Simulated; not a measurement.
# BiSeBr: one candidate structure, part 2 of 2

Aim: relax BiSeBr from this start, matlockite type (P4/nmm, No. 129), and see where it ends.

DFT PBE, scalar-relativistic, plane waves, PAW.

**4. Full relaxation**

The input, input.yaml:

```yaml
crystal:
  lattice:
    - [4.5551247325, 0.0, 0.0]
    - [0.0, 4.5551247325, 0.0]
    - [0.0, 0.0, 7.9758496799]
  atoms:
    - { symbol: Bi, position: [0.5, 0.0, 0.276882499] }
    - { symbol: Bi, position: [0.0, 0.5, 0.723117501] }
    - { symbol: Se, position: [0.5, 0.0, 0.6330330926] }
    - { symbol: Se, position: [0.0, 0.5, 0.3669669074] }
    - { symbol: Br, position: [0.0, 0.0, 0.0] }
    - { symbol: Br, position: [0.5, 0.5, 0.0] }
basis:
  ecutwfc: 420
kpoints:
  mp_grid: { grid: [8, 8, 6] }
hamiltonian:
  xc: pbe
scf:
  occupations: { method: gaussian, width: 0.01 }
output:
  forces: true
  stress: true
  eigenvalues: true
relax:
  adjacent_minimum: "off"
  f_tol: 0.01
  max_steps: 80
  cell: { stress_tol: 0.05 }
```

Command:

```console
$ dft run input.yaml --threads 1 --pin off --max-ram 2560MiB --backend cpu --events-out ev --progress --plain --runs-dir out
```

The program printed:

```text
Warning: RAYON_NUM_THREADS=1 ignored (pool sized by the plan → 1); use --threads N
Engine: dft, x86_64-unknown-linux-gnu
Pseudopotentials: kind: paw
Pseudopotential: Bi, paw, valence charge 15, recommended cutoff 420 eV (normal), Bi.paw
Pseudopotential: Se, paw, valence charge 16, recommended cutoff 420 eV (normal), Se.paw
Pseudopotential: Br, paw, valence charge 7, recommended cutoff 420 eV (normal), Br.paw
Functional definition: PBE
  parameter kappa = 0.804
  parameter beta = 0.06672455060314922
  exchange = pbe_x(kappa = kappa, mu = beta*pi^2/3)
  correlation = pbe_c(beta = beta)
Crystal: 6 atoms, lattice volume = 165.492 Å³
Basis set: ecut = 420 eV, 3251 PW (Γ), exchange–correlation on 64×64×108 points (8 copies of the dense FFT grid, shifted against one another)
Bands: 46, of which v1, the nominal top of the filled ones, is band 38 counted from 1 (37 counted from 0)
Symmetry: 16 space group operations
Space group: P4/nmm (ITA 129), of the structure as read, at distance tolerance 5.5e-5 Å
k-points: 60 of 384
Non-local potential: Bi, projectors of the file, l = 0: 2, l = 1: 2, l = 2: 2, l = 3: 2
Non-local potential: Se, projectors of the file, l = 0: 2, l = 1: 2, l = 2: 3, l = 3: 1
Non-local potential: Br, projectors of the file, l = 0: 2, l = 1: 2, l = 2: 2
PAW form: soft (Blöchl's): semilocal exchange-correlation on the pseudo side does not see the compensation charge
PAW one-centre angular grid: Bi, 590 points (default); XC on 64 Gauss nodes
PAW one-centre angular grid: Se, 590 points (default); XC on 64 Gauss nodes
PAW one-centre angular grid: Br, 110 points (default); XC on 64 Gauss nodes
Initial density: superposition of atomic densities (neutral atoms: chi_scale 0, normalization atom), corrected by the library's trained network
Initial wavefunctions: pseudopotential atomic-orbital guess
Functional: x = pbe(κ = 0.804, μ = 0.2195149727645171), c = pbe(β = 0.06672455060314922)
SCF iter   1: F=—  HF=-41299.197656 eV  |F-HF|=—  |Δ(HF+E_count)|=         —  Δρ=3.09e-3  dr2=7.70e-2  ethr=1.77e-3  ⟨swp⟩=8.9  Hψ=12122  notcnv=0
preconditioner: auto → Resta (q_TF=auto, 2.396 Å⁻¹)  ε∞=4.6  [insulator: Δε(μ)=0.273 eV  Ē_g=9.144 eV  σ=0.010 eV  W_gap=1.00  n_scr=38 (ndim 8)  ℏωp=17.3 eV  f_vac=0.002  D(μ)=0.00/eV (n_scr^D=0)  ε∞_Penn≈4.6]
SCF iter   2: F=—  HF=-41299.185430 eV  |F-HF|=—  |Δ(HF+E_count)|=   1.22e-2  Δρ=1.59e-3  dr2=2.17e-2  ethr=1.01e-4  ⟨swp⟩=2.0  Hψ=4036  notcnv=0  defer=109
SCF iter   3: F=—  HF=-41299.181724 eV  |F-HF|=—  |Δ(HF+E_count)|=   3.71e-3  Δρ=4.18e-4  dr2=3.63e-4  ethr=2.85e-5  ⟨swp⟩=2.9  Hψ=3696  notcnv=0  defer=112
SCF iter   4: F=—  HF=-41299.181618 eV  |F-HF|=—  |Δ(HF+E_count)|=   1.06e-4  Δρ=1.42e-4  dr2=5.13e-5  ethr=4.78e-7  ⟨swp⟩=2.0  Hψ=4871  notcnv=0  defer=112
SCF iter   5: F=—  HF=-41299.181512 eV  |F-HF|=—  |Δ(HF+E_count)|=   1.06e-4  Δρ=5.25e-5  dr2=5.52e-6  ethr=6.75e-8  ⟨swp⟩=2.0  Hψ=4921  notcnv=0  defer=112
SCF iter   6: F=—  HF=-41299.181511 eV  |F-HF|=—  |Δ(HF+E_count)|=   5.35e-7  Δρ=2.21e-5  dr2=7.70e-7  ethr=7.26e-9  ⟨swp⟩=2.0  Hψ=4884  notcnv=0  defer=112
SCF iter   7: F=-41299.181512 eV  HF=-41299.181512 eV  |F-HF|=3.00e-8  |Δ(HF+E_count)|=   5.30e-7  Δρ=4.24e-6  dr2=4.16e-8  ethr=1.32e-10  ⟨swp⟩=10.5  Hψ=14320  notcnv=0
SCF 1 converged in 7 iterations: F = -41299.181512 eV  dr2 = 4.16e-8
relax step   1: F+E_penalty+E_count = -41299.18151202 eV  Δ(F+E_penalty+E_count) = +0.000e0 eV  max|allowed force component| = 9.001e-2 eV/Å  Δτ_max = 0.0000 Å  P = -0.190 GPa  Ω = 165.492 Å³  (7 SCF iters, dr2 threshold 1.00e-7 eV, accepted)
Crystal: 6 atoms, lattice volume = 164.612 Å³
Basis set: ecut = 420 eV, 3203 PW (Γ), exchange–correlation on 64×64×108 points (8 copies of the dense FFT grid, shifted against one another)
Initial density: handed on by an earlier stage of this run
Initial wavefunctions: those handed on with the density
iter 1 solved again at ethr=1.01e-5 eV; its pass at ethr=3.10e-3 eV (dr2=7.70e-3 eV) is discarded
SCF iter   1: F=—  HF=-41299.186773 eV  |F-HF|=—  |Δ(HF+E_count)|=         —  Δρ=1.16e-3  dr2=7.65e-3  ethr=1.01e-5  ⟨swp⟩=3.3  Hψ=14583  notcnv=0
preconditioner: auto → Resta (q_TF=auto, 2.399 Å⁻¹)  ε∞=4.6  [insulator: Δε(μ)=0.196 eV  Ē_g=9.126 eV  σ=0.010 eV  W_gap=1.00  n_scr=38 (ndim 8)  ℏωp=17.4 eV  f_vac=0.003  D(μ)=0.00/eV (n_scr^D=0)  ε∞_Penn≈4.6]
SCF iter   2: F=—  HF=-41299.185795 eV  |F-HF|=—  |Δ(HF+E_count)|=   9.78e-4  Δρ=6.24e-4  dr2=2.64e-3  ethr=1.01e-5  ⟨swp⟩=2.0  Hψ=3244  notcnv=0
SCF iter   3: F=—  HF=-41299.185300 eV  |F-HF|=—  |Δ(HF+E_count)|=   4.95e-4  Δρ=9.85e-5  dr2=3.50e-5  ethr=3.48e-6  ⟨swp⟩=2.4  Hψ=3885  notcnv=0
SCF iter   4: F=—  HF=-41299.185213 eV  |F-HF|=—  |Δ(HF+E_count)|=   8.78e-5  Δρ=3.85e-5  dr2=3.23e-6  ethr=4.60e-8  ⟨swp⟩=2.0  Hψ=4996  notcnv=0
iter 5 did not close the SCF: its close was put off for the readings that it lacked (scf_convergence_deferred on its scf_iter line)
SCF iter   5: F=-41299.185212 eV  HF=-41299.185211 eV  |F-HF|=2.37e-7  |Δ(HF+E_count)|=   1.14e-6  Δρ=1.58e-5  dr2=4.61e-7  ethr=4.26e-9  ⟨swp⟩=2.0  Hψ=5033  notcnv=0
SCF iter   6: F=-41299.185212 eV  HF=-41299.185212 eV  |F-HF|=1.67e-8  |Δ(HF+E_count)|=   3.01e-7  Δρ=3.69e-6  dr2=3.54e-8  ethr=6.06e-10  ⟨swp⟩=3.5  Hψ=11306  notcnv=0
SCF 2 converged in 6 iterations: F = -41299.185212 eV  dr2 = 3.54e-8
relax step   2: F+E_penalty+E_count = -41299.18521178 eV  Δ(F+E_penalty+E_count) = -3.700e-3 eV  max|allowed force component| = 8.949e-2 eV/Å  Δτ_max = 0.0181 Å  P = +0.067 GPa  Ω = 164.612 Å³  energy of the carried Pulay correction = +1.233e-4 eV  (6 SCF iters, dr2 threshold 6.00e-7 eV, accepted)
Crystal: 6 atoms, lattice volume = 164.861 Å³
iter 1 solved again at ethr=1.40e-6 eV; its pass at ethr=3.10e-3 eV (dr2=1.06e-3 eV) is discarded
SCF iter   1: F=—  HF=-41299.186406 eV  |F-HF|=—  |Δ(HF+E_count)|=         —  Δρ=4.89e-4  dr2=1.05e-3  ethr=1.40e-6  ⟨swp⟩=4.0  Hψ=13902  notcnv=0
preconditioner: auto → Resta (q_TF=auto, 2.398 Å⁻¹)  ε∞=4.6  [insulator: Δε(μ)=0.208 eV  Ē_g=9.123 eV  σ=0.010 eV  W_gap=1.00  n_scr=38 (ndim 8)  ℏωp=17.4 eV  f_vac=0.003  D(μ)=0.00/eV (n_scr^D=0)  ε∞_Penn≈4.6]
SCF iter   2: F=—  HF=-41299.186267 eV  |F-HF|=—  |Δ(HF+E_count)|=   1.39e-4  Δρ=2.65e-4  dr2=3.92e-4  ethr=1.38e-6  ⟨swp⟩=1.0  Hψ=2760  notcnv=0
SCF iter   3: F=—  HF=-41299.186110 eV  |F-HF|=—  |Δ(HF+E_count)|=   1.58e-4  Δρ=4.57e-5  dr2=5.12e-6  ethr=5.16e-7  ⟨swp⟩=2.0  Hψ=3027  notcnv=0
SCF iter   4: F=—  HF=-41299.186108 eV  |F-HF|=—  |Δ(HF+E_count)|=   1.17e-6  Δρ=2.34e-5  dr2=1.11e-6  ethr=6.74e-9  ⟨swp⟩=2.0  Hψ=5039  notcnv=0
iter 5 did not close the SCF: its close was put off for the readings that it lacked (scf_convergence_deferred on its scf_iter line)
SCF iter   5: F=-41299.186108 eV  HF=-41299.186108 eV  |F-HF|=6.00e-8  |Δ(HF+E_count)|=   2.60e-7  Δρ=9.37e-6  dr2=1.75e-7  ethr=1.46e-9  ⟨swp⟩=2.0  Hψ=4988  notcnv=0
SCF iter   6: F=-41299.186108 eV  HF=-41299.186108 eV  |F-HF|=8.85e-9  |Δ(HF+E_count)|=   9.38e-8  Δρ=1.90e-6  dr2=8.21e-9  ethr=2.30e-10  ⟨swp⟩=2.9  Hψ=9396  notcnv=0
SCF 3 converged in 6 iterations: F = -41299.186108 eV  dr2 = 8.21e-9
relax step   3: F+E_penalty+E_count = -41299.18610833 eV  Δ(F+E_penalty+E_count) = -8.966e-4 eV  max|allowed force component| = 2.003e-2 eV/Å  Δτ_max = 0.0113 Å  P = -0.022 GPa  Ω = 164.861 Å³  energy of the carried Pulay correction = +8.833e-5 eV  (6 SCF iters, dr2 threshold 5.01e-7 eV, accepted)
Crystal: 6 atoms, lattice volume = 164.841 Å³
iter 1 solved again at ethr=1.79e-8 eV; its pass at ethr=3.10e-3 eV (dr2=1.36e-5 eV) is discarded
SCF iter   1: F=—  HF=-41299.186278 eV  |F-HF|=—  |Δ(HF+E_count)|=         —  Δρ=1.18e-4  dr2=1.37e-5  ethr=1.79e-8  ⟨swp⟩=2.6  Hψ=12014  notcnv=0
preconditioner: auto → Resta (q_TF=auto, 2.398 Å⁻¹)  ε∞=4.6  [insulator: Δε(μ)=0.191 eV  Ē_g=9.121 eV  σ=0.010 eV  W_gap=1.00  n_scr=38 (ndim 8)  ℏωp=17.4 eV  f_vac=0.003  D(μ)=0.00/eV (n_scr^D=0)  ε∞_Penn≈4.6]
SCF iter   2: F=—  HF=-41299.186179 eV  |F-HF|=—  |Δ(HF+E_count)|=   9.84e-5  Δρ=5.83e-5  dr2=3.71e-6  ethr=1.79e-8  ⟨swp⟩=2.6  Hψ=4942  notcnv=0
SCF iter   3: F=—  HF=-41299.186178 eV  |F-HF|=—  |Δ(HF+E_count)|=   7.03e-7  Δρ=7.78e-6  dr2=1.19e-7  ethr=4.89e-9  ⟨swp⟩=2.0  Hψ=4982  notcnv=0
iter 4 did not close the SCF: its close was put off for the readings that it lacked (scf_convergence_deferred on its scf_iter line)
SCF iter   4: F=-41299.186178 eV  HF=-41299.186178 eV  |F-HF|=1.93e-8  |Δ(HF+E_count)|=   1.62e-8  Δρ=2.58e-6  dr2=1.11e-8  ethr=1.57e-10  ⟨swp⟩=2.0  Hψ=4996  notcnv=0
iter 5 did not close the SCF: its close was put off for the readings that it lacked (scf_convergence_deferred on its scf_iter line)
SCF iter   5: F=-41299.186178 eV  HF=-41299.186178 eV  |F-HF|=4.00e-10  |Δ(HF+E_count)|=   7.32e-9  Δρ=9.61e-7  dr2=1.19e-9  ethr=1.47e-11  ⟨swp⟩=2.0  Hψ=4999  notcnv=0
SCF iter   6: F=-41299.186178 eV  HF=-41299.186178 eV  |F-HF|=5.09e-11  |Δ(HF+E_count)|=  5.97e-10  Δρ=1.78e-7  dr2=5.81e-11  ethr=1.56e-12  ⟨swp⟩=2.0  Hψ=8684  notcnv=0
SCF 4 converged in 6 iterations: F = -41299.186178 eV  dr2 = 5.81e-11
relax step   4: F+E_penalty+E_count = -41299.18617841 eV  Δ(F+E_penalty+E_count) = -7.008e-5 eV  max|allowed force component| = 3.447e-4 eV/Å  Δτ_max = 0.0032 Å  P = +0.009 GPa  Ω = 164.841 Å³  energy of the carried Pulay correction = +9.112e-5 eV  (6 SCF iters, dr2 threshold 2.51e-8 eV, accepted)
Initial wavefunctions: pseudopotential atomic-orbital guess (no wavefunctions were taken with the density)
iter 1 solved again at ethr=1.10e-7 eV; its pass at ethr=3.10e-3 eV (dr2=8.34e-5 eV) is discarded
SCF iter   1: F=—  HF=-41299.185827 eV  |F-HF|=—  |Δ(HF+E_count)|=         —  Δρ=1.03e-4  dr2=3.78e-7  ethr=1.10e-7  ⟨swp⟩=4.0  Hψ=21465  notcnv=0
preconditioner: auto → Resta (q_TF=auto, 2.398 Å⁻¹)  ε∞=4.6  [insulator: Δε(μ)=0.192 eV  Ē_g=9.121 eV  σ=0.010 eV  W_gap=1.00  n_scr=38 (ndim 8)  ℏωp=17.4 eV  f_vac=0.003  D(μ)=0.00/eV (n_scr^D=0)  ε∞_Penn≈4.6]
SCF iter   2: F=—  HF=-41299.185990 eV  |F-HF|=—  |Δ(HF+E_count)|=   1.62e-4  Δρ=5.18e-5  dr2=9.61e-8  ethr=4.98e-10  ⟨swp⟩=2.5  Hψ=4615  notcnv=0
SCF iter   3: F=—  HF=-41299.186069 eV  |F-HF|=—  |Δ(HF+E_count)|=   7.92e-5  Δρ=1.41e-6  dr2=6.72e-10  ethr=1.27e-10  ⟨swp⟩=2.1  Hψ=3447  notcnv=0
SCF iter   4: F=—  HF=-41299.186069 eV  |F-HF|=—  |Δ(HF+E_count)|=   4.61e-8  Δρ=2.38e-7  dr2=8.38e-11  ethr=1.00e-12  ⟨swp⟩=2.2  Hψ=5086  notcnv=0
iter 5 did not close the SCF: its close was put off for the readings that it lacked (scf_convergence_deferred on its scf_iter line)
SCF iter   5: F=-41299.186069 eV  HF=-41299.186069 eV  |F-HF|=0.00e0  |Δ(HF+E_count)|=  2.91e-11  Δρ=9.35e-8  dr2=1.84e-11  ethr=1.00e-12  ⟨swp⟩=1.0  Hψ=2760  notcnv=0
iter 6 did not close the SCF: its close was put off for the readings that it lacked (scf_convergence_deferred on its scf_iter line)
SCF iter   6: F=-41299.186069 eV  HF=-41299.186069 eV  |F-HF|=1.46e-11  |Δ(HF+E_count)|=  2.91e-11  Δρ=3.14e-8  dr2=2.12e-12  ethr=1.00e-12  ⟨swp⟩=1.0  Hψ=2760  notcnv=0
iter 7 did not close the SCF: its close was put off for the readings that it lacked (scf_convergence_deferred on its scf_iter line)
SCF iter   7: F=-41299.186069 eV  HF=-41299.186069 eV  |F-HF|=7.28e-12  |Δ(HF+E_count)|=  1.46e-11  Δρ=1.18e-8  dr2=2.60e-13  ethr=1.00e-12  ⟨swp⟩=1.0  Hψ=2760  notcnv=0
iter 8 did not close the SCF: its close was put off for the readings that it lacked (scf_convergence_deferred on its scf_iter line)
SCF iter   8: F=-41299.186069 eV  HF=-41299.186069 eV  |F-HF|=1.46e-11  |Δ(HF+E_count)|=  1.46e-11  Δρ=1.83e-9  dr2=7.43e-15  ethr=1.00e-12  ⟨swp⟩=1.0  Hψ=2760  notcnv=0
SCF iter   9: F=-41299.186069 eV  HF=-41299.186069 eV  |F-HF|=1.46e-11  |Δ(HF+E_count)|=    0.00e0  Δρ=3.28e-10  dr2=1.47e-16  ethr=1.00e-12  ⟨swp⟩=2.1  Hψ=6344  notcnv=0
SCF 5 converged in 9 iterations: F = -41299.186069 eV  dr2 = 1.47e-16
relax step   5: F+E_penalty+E_count = -41299.18606920 eV  Δ(F+E_penalty+E_count) = +1.092e-4 eV  max|allowed force component| = 3.666e-4 eV/Å  Δτ_max = 0.0000 Å  P = +0.009 GPa  Ω = 164.841 Å³  stress off target by 1.77e-2 GPa  SCF on the basis re-selected at this cell (its energy is not comparable with the rows above)  (9 SCF iters)
basis re-selected at this cell: Δ(F+E_penalty+E_count) = +1.092e-4 eV, ΔP = +0.000 GPa vs the last step (what re-selecting the basis moved, of the pressure what is left beyond the Pulay correction that the steps carried, after the strain that the cell walked since its last selection, with what the two solves' SCF thresholds leave and, on support functions, any second-order correction that the steps lacked; it is no measure of the basis error at this ecutwfc). This SCF's stress stands 1.77e-2 GPa from its target on what of the cell is left free (relax.cell.stress_tol is 5.00e-2 GPa) and its largest allowed force component is 3.67e-4 eV/Å (relax.f_tol is 1.00e-2 eV/Å): within both
SCF converged after 9 iterations
Free energy (F): -41299.186069 eV
Harris-Foulkes:  -41299.186069 eV  (|F-HF|=1.46e-11)
Internal energy: -41299.186069 eV  (E = F + TS)
E sigma→0 (E₀):  -41299.186069 eV
Fermi energy:    8.343234 eV
--- Per-component energies (eV) ---
  E_band       = -993.806790
  E_kinetic    = 1102.212890
  E_local      = -8652.292468  (includes V_loc(G=0)·N_el)
  E_nonlocal   = 74.741746
  E_hartree    = 3665.466568
  E_xc         = -1039.104235
  E_vxc        = -690.432033  (∫ρ·V_xc dr)
  E_paw        = -29642.303297  (= ΣΔE_a)
  E_vpaw       = -158.967950  (= ΣTr[D̂ρ^β])
  E_aug_tail   = -0.002110  (compensation charges beyond the density's cutoff)
  E_ewald      = -6807.905162
  E_smearing   = -0.000000  (= −TS)
  E_closure    = -0.000000  (closes the sum)
  Σ components = -41299.186069   (vs F -41299.186069, Δ=0.00e0)
--- Forces (eV/Å), atoms counted from 1 ---
  atom   1  Bi     0.00000000     0.00000000     0.00004519
  atom   2  Bi     0.00000000     0.00000000    -0.00004519
  atom   3  Se     0.00000000     0.00000000     0.00036660
  atom   4  Se     0.00000000     0.00000000    -0.00036660
  atom   5  Br     0.00000000     0.00000000     0.00000000
  atom   6  Br     0.00000000     0.00000000     0.00000000
  max |Σ_I F_I| component: 0.00e0 eV/Å
--- Stress (GPa, compression-positive) ---
        0.017685       0.000000       0.000000
        0.000000       0.017685       0.000000
        0.000000       0.000000      -0.007480
  P = ⅓ Tr σ = 0.0093 GPa (0.093 kbar)
--- Band table (eV; the first three rows and the last of 60) ---
  k-point 0: bands = ["-38.8803", "-38.8801", "-38.8773", "-38.8773", "-38.8771", "-38.8771", "-38.8741", "-38.8738", "-38.8734", "-38.8732", "-15.2767", "-15.2747", "-15.2601", "-15.2591", "-15.2001", "-15.2001", "-15.1962", "-15.1962", "-15.1903", "-15.1863", "-7.2192", "-5.4919", "-4.8985", "-3.7807", "-2.6145", "-0.8576", "3.8530", "3.8530", "4.8500", "5.1855", "5.8200", "5.8200", "6.0052", "6.4217", "6.4217", "6.6791", "7.4892", "7.4892", "10.1876", "10.1876", "11.1508", "11.2828", "11.4254", "11.4254", "12.0850", "15.0319"]
  k-point 1: bands = ["-38.8803", "-38.8801", "-38.8773", "-38.8773", "-38.8771", "-38.8771", "-38.8741", "-38.8738", "-38.8734", "-38.8732", "-15.2766", "-15.2748", "-15.2601", "-15.2591", "-15.2000", "-15.2000", "-15.1964", "-15.1964", "-15.1905", "-15.1862", "-7.2090", "-5.4919", "-4.9872", "-3.6994", "-2.5319", "-0.9437", "3.8888", "3.8888", "4.2533", "5.5758", "5.5758", "5.9234", "6.0027", "6.6645", "6.6645", "6.7779", "7.4949", "7.4949", "10.2117", "10.2117", "10.8865", "11.0040", "11.3559", "11.3559", "12.1842", "14.7327"]
  k-point 2: bands = ["-38.8803", "-38.8801", "-38.8773", "-38.8773", "-38.8771", "-38.8771", "-38.8741", "-38.8738", "-38.8734", "-38.8732", "-15.2762", "-15.2751", "-15.2600", "-15.2592", "-15.1995", "-15.1995", "-15.1968", "-15.1968", "-15.1907", "-15.1859", "-7.1877", "-5.4919", "-5.1353", "-3.5784", "-2.3100", "-1.1616", "3.7712", "3.9734", "3.9734", "5.2526", "5.2526", "5.9979", "6.6405", "6.9741", "6.9741", "7.1350", "7.5049", "7.5049", "10.2966", "10.2966", "10.3222", "10.4512", "11.1700", "11.1700", "12.4420", "14.2221"]
  k-point 59: bands = ["-38.8802", "-38.8802", "-38.8774", "-38.8774", "-38.8771", "-38.8771", "-38.8739", "-38.8739", "-38.8732", "-38.8732", "-15.2661", "-15.2661", "-15.2637", "-15.2637", "-15.2020", "-15.2020", "-15.2013", "-15.2013", "-15.1835", "-15.1835", "-6.1945", "-6.1945", "-4.0056", "-4.0056", "-2.2654", "-2.2654", "3.0897", "3.0897", "3.7099", "3.7099", "5.4539", "5.4539", "5.8560", "5.8560", "6.1175", "6.1175", "8.2470", "8.2470", "10.6839", "10.6839", "11.8061", "11.8061", "12.3662", "12.3662", "15.5649", "15.5649"]
--- Relaxed structure (4 steps of the walk, 4 accepted, 1 SCFs on fresh bases) ---
  F+E_penalty+E_count = -41299.18606920 eV   max|allowed force component| = 3.666e-4 eV/Å   (the final SCF, on the basis selected at the relaxed cell)
  cell:  # Å, volume = 164.8410 Å³
    - [4.565925654934741, 7.989475349269296e-35, 0.0]
    - [7.989475349269296e-35, 4.565925654934741, 0.0]
    - [0.0, 0.0, 7.90692284825908]
  atoms:
    - { symbol: Bi, position: [0.5, 2.2365178354920556e-38, 0.27596730155929405] }
    - { symbol: Bi, position: [5.527639850334966e-36, 0.5, 0.724032698440706] }
    - { symbol: Se, position: [0.5, 6.6235335897259995e-37, 0.6352756271262054] }
    - { symbol: Se, position: [3.8554126687210276e-36, 0.5, 0.3647243728737944] }
    - { symbol: Br, position: [-7.024386401779541e-36, -1.3195455229402174e-36, 7.249900410186615e-20] }
    - { symbol: Br, position: [0.5, 0.5, 7.249900410186538e-20] }
```

Run time: 5.1 min. Hardware: 1 thread of Intel Xeon at 2.50GHz (Skylake/Cascade Lake), shared host; peak memory 0.66 GiB.

Relaxation path:

| step | E - E(step 1) (eV/cell) | largest force component (eV/Å) | pressure (GPa) | volume (Å³) |
| --- | --- | --- | --- | --- |
| 1 | 0.0000 | 0.0900 | -0.19 | 165.49 |
| 2 | -0.0037 | 0.0895 | 0.07 | 164.61 |
| 3 | -0.0046 | 0.0200 | -0.02 | 164.86 |
| 4 | -0.0047 | 0.0003 | 0.01 | 164.84 |
| 5 | -0.0046 | 0.0004 | 0.01 | 164.84 |

Step 1 is the start. Step 5 repeats the geometry before it on a plane-wave basis chosen anew for that cell, so its energy need not be comparable with the rows above.

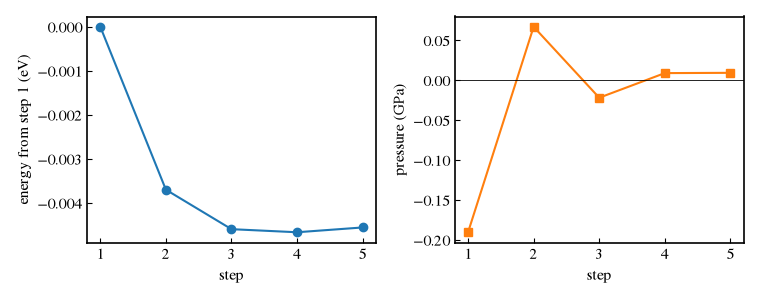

Energy and pressure along the relaxation.

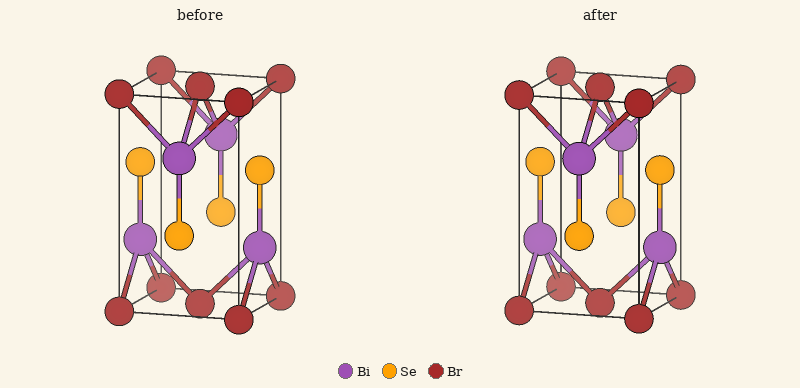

The structure before (left) and after (right) the relaxation, drawn at the same scale. The change is too small to see at this scale.

|  | before | after | change |
| --- | --- | --- | --- |
| a (Å) | 4.555 | 4.566 | +0.2 % |
| b (Å) | 4.555 | 4.566 | +0.2 % |
| c (Å) | 7.976 | 7.907 | -0.9 % |
| volume (Å³/atom) | 27.58 | 27.47 | -0.4 % |
| shortest distance (Å) | 2.841 | 2.841 | 0.0 % |
| space group (0.01 Å) | P4/nmm | P4/nmm | same |

The run keeps the 16 symmetry operations of the start, so it could not have lowered the symmetry.

**5. Results**

What follows sums up all 2 parts. Changes of volume or cell count from the first structure of part 1.

Formation energies count from the elements, computed with the same settings in runs not shown here.

```
                          quantity                                                                      value
                              cell  a = 4.566 Å, b = 4.566 Å, c = 7.907 Å, α = 90.00°, β = 90.00°, γ = 90.00°
                       space group                                                           P4/nmm (No. 129)
                            volume                                                              27.47 Å³/atom
                   gap on the mesh                                                                    0.19 eV
formation energy from the elements                                                             -0.261 eV/atom
```

The space group stayed P4/nmm, and from the first guess the volume went from 31.42 to 27.47 Å³/atom. With -0.26 eV/atom it lies under the elements, which doesn't yet make it stable against other compounds of them. Spin-orbit coupling is left out, which matters for the bands of Bi.
